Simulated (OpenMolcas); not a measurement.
InHCl$_{2}$: excited-state calculation (part 4 of 4)

InHCl$_{2}$, SMILES [Cl][InH][Cl]; CASPT2/ANO-RCC-VDZ, DKH2 (OpenMolcas 26.06). The geometry comes from this level: PBE0-D4/def2-TZVP.

Geometry of the input (Å):
```
Cl -1.8073  0.7088  -0.9926
In 0.1497  0.1322  0.0956
Cl 0.5380  -2.1460  0.0198
H  1.1752  1.2446  0.8569
```

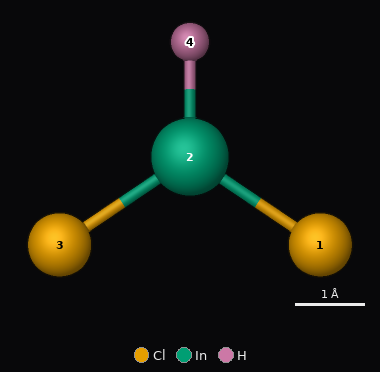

Figure 1. The structure as given in the input (ball-and-stick view, seen on its broad side; atoms are numbered from 1 in the order of the input). Sticks mark near contacts.

**Output, continued**
```
-----------------------------------------------------------------------------------------------------------------------------
  IT.      VJTU        VJTI        ATVX        AIVX        VJAI        BVAT        BJAT        BJAI        TOTAL       RNORM
-----------------------------------------------------------------------------------------------------------------------------
   1    -0.000004   -0.000053   -0.010569   -0.030202   -0.002145   -0.006384   -0.021311   -0.065473   -0.136140    0.001902
   2    -0.000004   -0.000053   -0.010591   -0.030332   -0.002153   -0.006387   -0.021284   -0.065411   -0.136214    0.000285
   3    -0.000004   -0.000053   -0.010597   -0.030344   -0.002153   -0.006387   -0.021284   -0.065409   -0.136230    0.000025
   4    -0.000004   -0.000053   -0.010596   -0.030344   -0.002153   -0.006386   -0.021284   -0.065409   -0.136230    0.000003
-----------------------------------------------------------------------------------------------------------------------------

  FINAL CASPT2 RESULT:

      Reference energy:       -6799.0556341539
      E2 (Non-variational):      -0.1362296200
      Shift correction:          -0.0009736013
      E2 (Variational):          -0.1372032212
      Total energy:           -6799.1928373751
      Residual norm:              0.0000004370
      Reference weight:           0.91542

      Contributions to the CASPT2 correlation energy
      Active & Virtual Only:         -0.0169827525
      One Inactive Excited:          -0.0516321013
      Two Inactive Excited:          -0.0676147661

++ Denominators, etc.
--------------------------------------------------------------------------------------------------------------
 Report on small energy denominators, large coefficients, and large energy contributions.
CASE  SYMM ACTIVE-MIX  NON-ACTIVE INDICES          DENOMINATOR     RHS VALUE       COEFFICIENT     CONTRIBUTION
VJTU     1  Mu1.0001  In1.036                      -0.00492273      0.00000438      0.00000030      0.00000000
VJTU     1  Mu1.0002  In1.036                       0.29052315      0.00001661     -0.00003089     -0.00000000
VJTU     1  Mu1.0001  In1.037                      -0.05435510     -0.00000000     -0.00000000      0.00000000
VJTU     1  Mu1.0002  In1.037                       0.24109078     -0.00000001      0.00000001     -0.00000000
VJTU     1  Mu1.0003  In1.037                       0.25380558     -0.00000776      0.00001810     -0.00000000
VJTU     1  Mu1.0001  In1.038                      -0.05661918      0.00000344      0.00000232      0.00000000
VJTU     1  Mu1.0002  In1.038                       0.23882670      0.00000529     -0.00000894     -0.00000000
VJTU     1  Mu1.0003  In1.038                       0.25154150     -0.00000001      0.00000002     -0.00000000
VJTU     1  Mu1.0001  In1.039                      -0.07161969      0.00000000      0.00000000      0.00000000
VJTU     1  Mu1.0002  In1.039                       0.22382619      0.00000000     -0.00000000     -0.00000000
VJTU     1  Mu1.0003  In1.039                       0.23654099      0.00000023     -0.00000219     -0.00000000
VJTU     1  Mu1.0001  In1.040                      -0.26989077     -0.00000033     -0.00000366      0.00000000
VJTU     1  Mu1.0002  In1.040                       0.02555511     -0.00000550     -0.00000026      0.00000000
VJTU     1  Mu1.0003  In1.040                       0.03826991      0.00000000      0.00000000      0.00000000
VJTIP    1  Mu1.0001  In1.040 In1.036               0.28525070     -0.00145367      0.00301838     -0.00000439
VJTIP    1  Mu1.0001  In1.040 In1.037               0.23581833      0.00000070     -0.00000139     -0.00000000
VJTIP    1  Mu1.0001  In1.040 In1.038               0.23355425     -0.00071420      0.00140536     -0.00000100
VJTIP    1  Mu1.0001  In1.040 In1.039               0.21855374     -0.00000000      0.00000001     -0.00000000
VJTIP    1  Mu1.0001  In1.040 In1.040               0.02028266      0.00093920     -0.00020766     -0.00000020
ATVX     1  Mu1.0001  Se1.044                      -0.01873682     -0.00000000     -0.00000000      0.00000000
ATVX     1  Mu1.0002  Se1.044                      -0.00658066      0.00000141     -0.00000006     -0.00000000
ATVX     1  Mu1.0003  Se1.044                       0.24062095     -0.00000916      0.00000703     -0.00000000
ATVX     1  Mu1.0004  Se1.044                       0.24733356      0.00000000     -0.00000001     -0.00000000
ATVX     1  Mu1.0005  Se1.044                       0.26908227     -0.00001247      0.00002073     -0.00000000
ATVX     1  Mu1.0001  Se1.045                       0.07484954      0.00000906     -0.00000706     -0.00000000
ATVX     1  Mu1.0002  Se1.045                       0.08700570      0.00000000     -0.00000000     -0.00000000
ATVX     1  Mu1.0001  Se1.046                       0.14452494     -0.00000000      0.00000000     -0.00000000
ATVX     1  Mu1.0002  Se1.046                       0.15668110      0.00000370     -0.00000752     -0.00000000
ATVX     1  Mu1.0001  Se1.047                       0.26619945     -0.00000000      0.00000000     -0.00000000
ATVX     1  Mu1.0002  Se1.047                       0.27835560      0.00000297     -0.00000796     -0.00000000
ATVX     1  Mu1.0003  Se1.048                       0.61009845      0.02659697     -0.03604376     -0.00095865
ATVX     1  Mu1.0007  Se1.048                       0.92550057      0.05244498     -0.05251622     -0.00275421
ATVX     1  Mu1.0006  Se1.051                       0.67831177     -0.02743303      0.04248504     -0.00116549
ATVX     1  Mu1.0008  Se1.051                       0.93135894     -0.06955045      0.06982269     -0.00485620
AIVX     1  Mu1.0005  In1.036 Se1.044               0.78778099      0.06072387     -0.07057540     -0.00428561
AIVX     1  Mu1.0002  In1.039 Se1.044               0.42449452     -0.01713224      0.03522370     -0.00060346
AIVX     1  Mu1.0001  In1.040 Se1.044               0.21752777      0.00323372     -0.00698155     -0.00002258
AIVX     1  Mu1.0002  In1.040 Se1.044               0.22622343      0.00000090     -0.00000202     -0.00000000
AIVX     1  Mu1.0005  In1.040 Se1.044               0.52281295      0.03096233     -0.05272345     -0.00163244
AIVX     1  Mu1.0005  In1.037 Se1.045               0.83193498      0.04448870     -0.04991687     -0.00222074
AIVX     1  Mu1.0005  In1.036 Se1.046               0.95104275     -0.02678086      0.02607887     -0.00069841
AIVX     1  Mu1.0005  In1.038 Se1.046               0.89934630     -0.03138352      0.03151104     -0.00098893
AIVX     1  Mu1.0005  In1.038 Se1.047               1.02102080     -0.03582851      0.03106516     -0.00111302
AIVX     1  Mu1.0005  In1.040 Se1.047               0.80774921     -0.02592819      0.02903287     -0.00075277
AIVX     1  Mu1.0005  In1.036 Se1.049               1.13205245      0.03928901     -0.03066340     -0.00120473
AIVX     1  Mu1.0005  In1.037 Se1.050               1.09715248      0.05253050     -0.04305687     -0.00226180
AIVX     1  Mu1.0005  In1.039 Se1.052               1.16393962     -0.05512968      0.04269883     -0.00235397
BVATP    1  Mu1.0001  Se1.044 Se1.044               0.32924996      0.03129626     -0.06634305     -0.00207629
BJAIP    1  Se1.044 In1.040 Se1.044 In1.040         0.89119268      0.02720669     -0.02869979     -0.00078083
BJAIP    1  Se1.044 In1.040 Se1.046 In1.040         1.05445444     -0.03101491      0.02924672     -0.00090708
BJAIP    1  Se1.044 In1.040 Se1.053 In1.040         1.40059817      0.04160656     -0.02975531     -0.00123802
BJAIP    1  Se1.047 In1.040 Se1.053 In1.040         1.68553443     -0.04791104      0.02845075     -0.00136310
BJAIP    1  Se1.053 In1.040 Se1.053 In1.040         1.91000366      0.05477904     -0.02867936     -0.00157103
--

   (Skipping property calculation,
    use PROP keyword to activate)
--

  Total CASPT2 energies:
::    CASPT2 Root  1     Total energy:  -6799.67061263
::    CASPT2 Root  2     Total energy:  -6799.44586197
::    CASPT2 Root  3     Total energy:  -6799.42751504
::    CASPT2 Root  4     Total energy:  -6799.19283738

  A NEW JOBIPH FILE NAMED 'JOBMIX' IS PREPARED.
********************************************************************************
--- Stop Module: caspt2 /rc=_RC_ALL_IS_WELL_ ---
--- Module caspt2 spent 1 second ---

.##################.
.# Happy landing! #.
.##################.

    Timing: Wall=11.94 User=10.52 System=1.30
```

**Summary**

- outcome: converged
- total energy: −6799.670613 hartree
- CASSCF energy: −6799.537223 hartree
- basis functions: 59
- wall time: 12 s
- peak memory: 0.42 GiB

**Notes**

Settings noted for this run: lsh set to 0.1 (from default).

Hardware: one thread of Arm Neoverse N1. The host was shared with other jobs.
